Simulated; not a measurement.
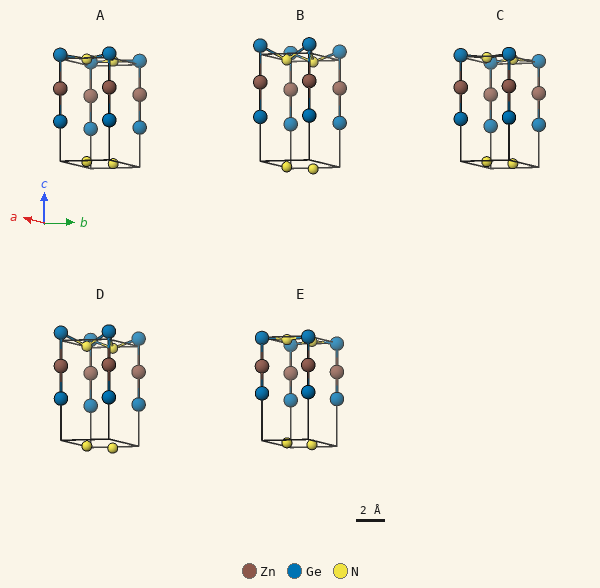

5 geometries from one relaxation of a crystal of ZnGe2N2 (a generated structure, set up in P6mm) (coarse preliminary run), in shuffled order. A ball-and-stick model of the cell of the calculation, seen from a free direction.

Theory: DFT PBE, scalar-relativistic, plane waves, PAW. (plane-wave cutoff 420 eV; k-point mesh 6 × 6 × 2; occupations gaussian; smearing width 0.1 eV; no spin polarisation; cell and atoms relaxed; force threshold 0.04 eV/Å; at most 70 steps)

Question: Order the frames from highest to lowest energy.

Answer: E, C, A, B, D. They are steps 0, 2, 4, 6, 11, at +2.799 eV per cell of the calculation, +0.619 eV per cell of the calculation, +0.394 eV per cell of the calculation, +0.243 eV per cell of the calculation relative to the last. The energy falls by 2.799 eV per cell of the calculation in 10 accepted moves (11 points after the start). Largest force component: 6.2 eV/Å at the start, 0.03 eV/Å at the end. Pressure: 26.81 GPa at the start and 0.15 GPa at the end. The SCF was repeated once at an unchanged geometry on a basis and grid sized afresh for the cell, which shifted the energy by 6.4 meV per cell of the calculation at most. A Ge atom moves most relative to the cell: 0.63 Å along +c. By element the largest moves are Ge 0.63 Å, N 0.26 Å, Zn 0.19 Å. The volume changes by +3.9 %, with a = b 3.438 → 3.564 Å (+3.7 %), c 7.745 → 7.485 Å (−3.4 %). Some distances before and after: Ge–Ge 3.594 → 2.550 Å, Ge–Zn 2.027 → 2.442 Å, Ge–Zn 2.124 → 2.493 Å, Ge–N 1.985 → 2.234 Å. Among the angles between lasting bonds that change: Ge–N–Ge 120.0° → 105.8°. The space group stays P6mm (No. 183).

Limits of the set-up: the k-point mesh may be coarse for a cell with partly filled bands.

The PBE cell relaxation behind this (5 atoms in its input) needed 48 s of wall time on one thread of Arm Neoverse V2, with a peak memory of 0.41 GiB. Launch command: `dft run input.yaml --threads 1 --pin off --max-ram 2048MiB --backend cpu --events-out ev --progress --plain --runs-dir out`. The host was shared, and the program was a development build.
